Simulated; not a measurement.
**Geometry relaxation, with input and output: Al₂BH₅O (part 2 of 2)**

Al₂BH₅O; RKS B3LYP-D4/def2-SVP. It belongs to a series of runs on one base structure; here: end point B relaxed.

Geometry of the input (Å):
```
B  -0.0478  2.1275  -1.0253
Al -0.0521  0.2621  -0.0867
O  -1.3799  0.1994  0.9138
Al 0.9052  -2.0637  0.3916
H  -0.4105  2.2388  -2.1425
H  0.6979  2.9773  -0.6884
H  -2.1358  0.1672  1.4868
H  0.1439  -2.8853  1.5223
H  2.0919  -2.9346  -0.1963
```

**Trajectory as extended XYZ, continued**
```
9
Properties=species:S:1:pos:R:3:forces:R:3 step=7 energy=-15993.09408
B     0.2082    1.8452   -1.0651    0.0216  -0.0245  -0.0350
Al   -0.4290    0.2529    0.2063    0.0667   0.0168  -0.0767
O    -1.8388    0.4287    1.1092   -0.1835   0.0840   0.0846
Al    0.8982   -2.0020    0.3748    0.0374  -0.0427   0.0195
H    -0.1039    1.9168   -2.2388   -0.0049  -0.0193   0.0912
H     0.9947    2.7036   -0.7188   -0.0412  -0.0374   0.0133
H    -2.6191    0.4305    1.6579    0.1549  -0.0547  -0.0784
H     0.5764   -3.1478    1.4496   -0.0127   0.0576  -0.0296
H     2.1261   -2.3392   -0.5996   -0.0384   0.0202   0.0111
9
Properties=species:S:1:pos:R:3:forces:R:3 step=8 energy=-15993.09560
B     0.2125    1.8455   -1.0672   -0.0461   0.0280  -0.0135
Al   -0.4185    0.2483    0.1928    0.0531  -0.0157  -0.0196
O    -1.8255    0.4179    1.1031   -0.0901   0.0895   0.0116
Al    0.9018   -2.0045    0.3750   -0.0043  -0.0013   0.0079
H    -0.1180    1.9277   -2.2338    0.0245  -0.0157   0.0546
H     0.9858    2.7114   -0.7121   -0.0122  -0.0409  -0.0058
H    -2.6020    0.4180    1.6542    0.0737  -0.0513  -0.0257
H     0.5512   -3.1271    1.4624    0.0172   0.0200  -0.0273
H     2.1255   -2.3485   -0.5991   -0.0157  -0.0125   0.0178
9
Properties=species:S:1:pos:R:3:forces:R:3 step=9 energy=-15993.09856
B     0.2126    1.8438   -1.0612   -0.0334   0.0256  -0.0036
Al   -0.4188    0.2461    0.1922    0.0538  -0.0348  -0.0099
O    -1.8333    0.4349    1.0875    0.0800   0.1106  -0.1183
Al    0.9040   -2.0066    0.3770   -0.0147   0.0152   0.0039
H    -0.1332    1.9393   -2.2202    0.0128  -0.0140   0.0104
H     0.9970    2.6997   -0.7105    0.0033  -0.0195   0.0054
H    -2.6018    0.4098    1.6427   -0.1040  -0.0770   0.1134
H     0.5705   -3.1207    1.4756    0.0092   0.0041  -0.0086
H     2.1157   -2.3576   -0.6078   -0.0070  -0.0101   0.0073
9
Properties=species:S:1:pos:R:3:forces:R:3 step=10 energy=-15993.13237
B     0.2297    1.8377   -1.0283    0.0585   0.0947  -0.0347
Al   -0.4354    0.2462    0.1866   -0.0101  -0.1897   0.1274
O    -1.9072    0.5696    0.9757   -0.7070  -0.0773   0.5137
Al    0.9065   -2.0138    0.4027   -0.0552   0.0722  -0.0422
H    -0.2193    2.0190   -2.1368    0.0175   0.0141  -0.0702
H     1.1067    2.6112   -0.7088   -0.0123   0.0019  -0.0058
H    -2.6098    0.2901    1.5874    0.7524   0.0733  -0.5375
H     0.7229   -3.0739    1.5836   -0.0067   0.0019   0.0175
H     2.0186   -2.3974   -0.6867   -0.0371   0.0089   0.0317
9
Properties=species:S:1:pos:R:3:forces:R:3 step=11 energy=-15993.03858 accepted=F
B     0.2436    1.8564   -1.0128    0.2263   0.3682  -0.3089
Al   -0.4270    0.2679    0.1739   -0.2965  -0.3003   0.2577
O    -1.9545    0.6415    0.8849   -1.7056  -1.5556   1.8904
Al    0.8748   -2.0129    0.4319    0.0620  -0.0158   0.0235
H    -0.2874    2.1201   -2.0813    0.1604  -0.0301   0.1809
H     1.2000    2.5573   -0.7200   -0.1955  -0.0712  -0.0900
H    -2.5600    0.1121    1.5346    1.8983   1.4626  -1.9223
H     0.8206   -3.0109    1.6976   -0.0290   0.1277  -0.1422
H     1.9026   -2.4429   -0.7334   -0.1204   0.0145   0.1108
9
Properties=species:S:1:pos:R:3:forces:R:3 step=12 energy=-15993.16184
B     0.2337    1.8507   -1.0323    0.0392   0.0723  -0.0364
Al   -0.4342    0.2534    0.1826    0.0199  -0.1109   0.0396
O    -1.9140    0.5788    0.9634   -0.4626  -0.0375   0.3445
Al    0.8843   -2.0068    0.4048   -0.0084   0.0154   0.0022
H    -0.2020    2.0307   -2.1482    0.0231  -0.0013  -0.0287
H     1.1019    2.6305   -0.7033   -0.0140  -0.0043  -0.0031
H    -2.5550    0.2112    1.5874    0.4518   0.0434  -0.3309
H     0.7165   -3.0450    1.6101   -0.0131   0.0167  -0.0037
H     1.9815   -2.4148   -0.6891   -0.0360   0.0061   0.0167
9
Properties=species:S:1:pos:R:3:forces:R:3 step=13 energy=-15993.18288
B     0.2357    1.8634   -1.0439    0.0051   0.0516  -0.0296
Al   -0.4427    0.2612    0.1646    0.0215  -0.0337   0.0775
O    -1.9018    0.5944    0.9934   -0.2913  -0.0482   0.1600
Al    0.8640   -1.9977    0.4048   -0.0052  -0.0158  -0.0187
H    -0.1613    2.0248   -2.1772    0.0229  -0.0006  -0.0195
H     1.0765    2.6627   -0.6914   -0.0115  -0.0172  -0.0015
H    -2.5012    0.1269    1.5875    0.2952   0.0425  -0.1845
H     0.6877   -3.0195    1.6221   -0.0125   0.0160   0.0028
H     1.9558   -2.4276   -0.6846   -0.0242   0.0055   0.0136
9
Properties=species:S:1:pos:R:3:forces:R:3 step=14 energy=-15993.16242 accepted=F
B     0.1888    1.9173   -1.0321    0.5635  -0.4338  -0.3689
Al   -0.4654    0.3009    0.1767   -0.1276   0.2280   0.0088
O    -1.9333    0.5804    1.0197   -0.2772  -0.2187   0.2633
Al    0.8361   -1.9572    0.3939    0.0554  -0.0148  -0.0167
H    -0.0675    1.9737   -2.2251   -0.1475   0.1408   0.2398
H     1.1103    2.6408   -0.7063   -0.2271   0.1360   0.0649
H    -2.4245    0.0018    1.6188    0.2051   0.1512  -0.1944
H     0.6424   -2.9674    1.6175   -0.0239   0.0125   0.0041
H     1.9259   -2.4017   -0.6878   -0.0208  -0.0011  -0.0009
9
Properties=species:S:1:pos:R:3:forces:R:3 step=15 energy=-15993.19467
B     0.2383    1.8682   -1.0487   -0.0094   0.0394   0.0022
Al   -0.4452    0.2783    0.1789    0.0093  -0.0101  -0.0388
O    -1.9269    0.6006    0.9825   -0.2313  -0.1569   0.2396
Al    0.8521   -1.9905    0.4011   -0.0084   0.0131   0.0421
H    -0.1375    2.0182   -2.1917    0.0248  -0.0151   0.0088
H     1.0723    2.6705   -0.6876   -0.0019  -0.0051  -0.0122
H    -2.4527    0.0736    1.5999    0.2534   0.1274  -0.2310
H     0.6739   -3.0003    1.6284   -0.0111   0.0036  -0.0073
H     1.9385   -2.4299   -0.6875   -0.0252   0.0036  -0.0034
9
Properties=species:S:1:pos:R:3:forces:R:3 step=16 energy=-15993.19973
B     0.2460    1.8856   -1.0604   -0.0583   0.0299   0.0262
Al   -0.4491    0.3030    0.1739   -0.0113  -0.0708   0.0099
O    -1.9309    0.5654    1.0029   -0.1040  -0.0262   0.0928
Al    0.8389   -1.9729    0.4026   -0.0033   0.0449   0.0136
H    -0.1136    2.0207   -2.2105    0.0236  -0.0187   0.0115
H     1.0846    2.6836   -0.7019    0.0023  -0.0082  -0.0049
H    -2.4224    0.0072    1.6168    0.1730   0.0632  -0.1462
H     0.6378   -2.9735    1.6330   -0.0085  -0.0053   0.0001
H     1.9214   -2.4306   -0.6811   -0.0135  -0.0088  -0.0031
9
Properties=species:S:1:pos:R:3:forces:R:3 step=17 energy=-15993.20466
B     0.2353    1.8942   -1.0571    0.0485   0.1247  -0.0808
Al   -0.4443    0.3127    0.1558   -0.0461  -0.1211   0.1078
O    -1.9183    0.5734    1.0064    0.0208   0.0105  -0.0345
Al    0.8301   -1.9648    0.4012   -0.0228   0.0110   0.0017
H    -0.0711    1.9984   -2.2252    0.0111   0.0098   0.0085
H     1.0324    2.7228   -0.6717   -0.0157  -0.0081  -0.0198
H    -2.3498   -0.0432    1.6043    0.0015  -0.0212   0.0144
H     0.6120   -2.9396    1.6502    0.0069  -0.0012  -0.0039
H     1.8865   -2.4652   -0.6886   -0.0042  -0.0045   0.0067
9
Properties=species:S:1:pos:R:3:forces:R:3 step=18 energy=-15993.20649
B     0.2391    1.9079   -1.0609   -0.0069  -0.0006   0.0080
Al   -0.4389    0.3100    0.1576    0.0071   0.0013  -0.0034
O    -1.9193    0.5615    0.9989   -0.0027  -0.0009   0.0012
Al    0.8245   -1.9680    0.4063   -0.0016  -0.0027   0.0046
H    -0.0671    2.0137   -2.2279   -0.0040   0.0005  -0.0100
H     1.0292    2.7410   -0.6752    0.0050   0.0093   0.0033
H    -2.3392   -0.0599    1.6012    0.0040   0.0002  -0.0050
H     0.6182   -2.9326    1.6642   -0.0010  -0.0034   0.0063
H     1.8663   -2.4849   -0.6889    0.0001  -0.0038  -0.0050
9
Properties=species:S:1:pos:R:3:forces:R:3 step=19 energy=-15993.20675
B     0.2391    1.9161   -1.0611    0.0003  -0.0056   0.0168
Al   -0.4314    0.3117    0.1553    0.0113   0.0001  -0.0115
O    -1.9157    0.5566    0.9924    0.0024   0.0057  -0.0016
Al    0.8220   -1.9718    0.4108    0.0044   0.0048  -0.0025
H    -0.0642    2.0196   -2.2290   -0.0053   0.0007  -0.0101
H     1.0194    2.7570   -0.6716    0.0004   0.0044   0.0007
H    -2.3263   -0.0719    1.5935   -0.0111  -0.0042   0.0059
H     0.6207   -2.9266    1.6775   -0.0004   0.0004   0.0014
H     1.8491   -2.5021   -0.6924   -0.0020  -0.0063   0.0008
9
Properties=species:S:1:pos:R:3:forces:R:3 step=20 energy=-15993.20678
B     0.2414    1.9250   -1.0595   -0.0255   0.0098   0.0312
Al   -0.4214    0.3122    0.1531    0.0268   0.0127  -0.0209
O    -1.9095    0.5534    0.9858    0.0096  -0.0084  -0.0059
Al    0.8265   -1.9741    0.4134   -0.0060  -0.0210  -0.0087
H    -0.0679    2.0296   -2.2259    0.0059  -0.0057  -0.0099
H     1.0071    2.7786   -0.6674    0.0033  -0.0125  -0.0039
H    -2.3198   -0.0827    1.5794   -0.0121   0.0040   0.0075
H     0.6262   -2.9144    1.6917    0.0037   0.0084   0.0044
H     1.8301   -2.5390   -0.6954   -0.0058   0.0127   0.0062
9
Properties=species:S:1:pos:R:3:forces:R:3 step=21 energy=-15993.20691
B     0.2366    1.9340   -1.0551    0.0324  -0.0319   0.0072
Al   -0.4154    0.3103    0.1494   -0.0018   0.0261  -0.0100
O    -1.9051    0.5497    0.9802    0.0086  -0.0099  -0.0054
Al    0.8255   -1.9801    0.4124    0.0092  -0.0077  -0.0091
H    -0.0707    2.0358   -2.2226   -0.0096   0.0086  -0.0003
H     1.0071    2.7846   -0.6656   -0.0172  -0.0031   0.0023
H    -2.3205   -0.0851    1.5715   -0.0094   0.0003   0.0083
H     0.6340   -2.9047    1.7039    0.0021   0.0077  -0.0042
H     1.8212   -2.5559   -0.6987   -0.0143   0.0098   0.0112
9
Properties=species:S:1:pos:R:3:forces:R:3 step=22 energy=-15993.20707
B     0.2405    1.9293   -1.0553    0.0019   0.0016   0.0067
Al   -0.4158    0.3100    0.1500   -0.0063  -0.0014  -0.0042
O    -1.9072    0.5476    0.9781    0.0066  -0.0013  -0.0011
Al    0.8243   -1.9801    0.4117    0.0091   0.0079  -0.0028
H    -0.0717    2.0353   -2.2213    0.0022   0.0005   0.0005
H     1.0092    2.7807   -0.6646   -0.0047  -0.0071  -0.0017
H    -2.3231   -0.0832    1.5734   -0.0024   0.0022  -0.0007
H     0.6364   -2.9020    1.7053    0.0046  -0.0006  -0.0070
H     1.8202   -2.5490   -0.7019   -0.0110  -0.0019   0.0103
```

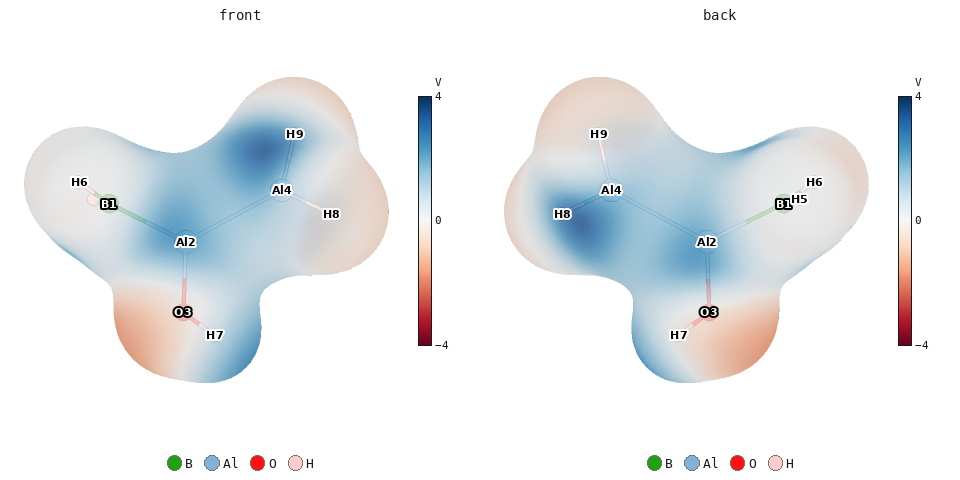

*The molecular electrostatic potential painted on the density surface at 0.002 e/bohr³, seen at a tilt and from behind; the colour scale runs from red (negative) to blue (positive).*

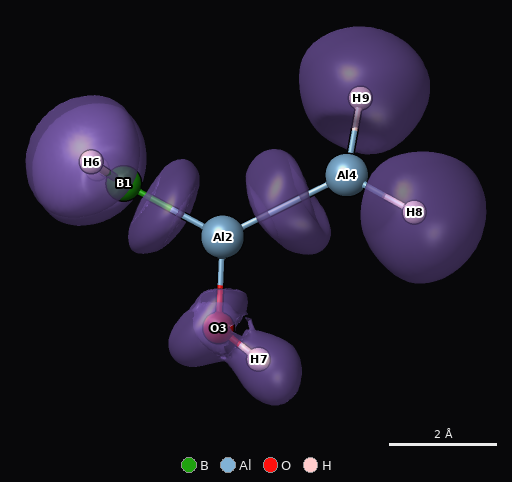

*Isosurface of the electron localisation function at 0.8 (purple), seen face on. Core shells and regions of very low density are left out.*

Values along some short contacts: Al–O (1.72 Å): the ELF peaks at about 0.85 in the valence shell of O, 0.6 Å from its nucleus, and is about 0.40 at the midpoint.

The B3LYP-D4/def2-SVP relaxation behind this (9 atoms in its input) took 92 s of wall time on one thread of Arm Neoverse V1, with a peak memory of 0.17 GiB. Command: `dft run input.yaml --threads 1 --pin off --max-ram 2048MiB --backend cpu --events-out ev --progress --plain --runs-dir out`. The host was shared, and the program was a development build.
